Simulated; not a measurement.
```xyz
7

C    -1.7154    0.1279    0.3860
Ga    0.0787   -1.1626   -0.0079
In   -1.4721    4.4932   -0.2828
Si   -1.4978    1.7700    1.0783
H    -2.1228   -0.6481    1.0595
H    -2.1244    0.0513   -0.6352
H    -1.2769    1.5597    2.5554
```

Geometry: B3LYP-D3(BJ)/def2-SVP; core potentials replace the inner electrons of In.

The calculation used an electronic-structure code, isolated molecule in a Gaussian basis; Kohn-Sham density functional theory, functional PBE0.

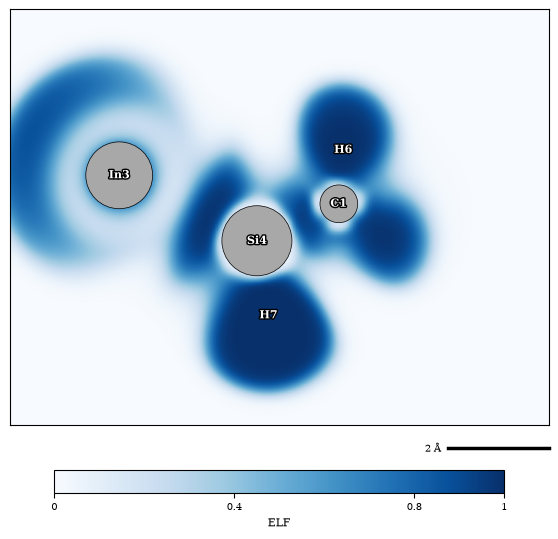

CH$_{3}$GaInSi (charge +1). Electron localisation function on the plane of atoms In3, Si4 and H7. Grey discs cover the atomic cores.

> What do the fields say about this system?

Atoms in the plane: C, In, Si and H. C–Si (1.80 Å): the ELF peaks at about 0.95 between the atoms, as expected for localised, covalent bonding. In–Si (3.04 Å): the ELF peaks at about 1 in the valence shell of Si, 1.1 Å from its nucleus, and drops to about 0.20 between the two atoms. C–H (1.10 Å): the ELF climbs to about 1 towards the hydrogen, as it does in any bond to H; an ordinary covalent bond to hydrogen. Si–H (1.51 Å): the ELF climbs to about 1 towards the hydrogen.

Time and hardware: the run behind this (7 atoms in its input) took 10 s of wall time on 2 threads of Intel Xeon Platinum 8259CL (Skylake/Cascade Lake). Launch command: `dft run input.yaml --threads 2 --pin off --max-ram 4350MiB --events-out events.jsonl --progress --plain --runs-dir runs`. The host was shared, and the program was a development build.
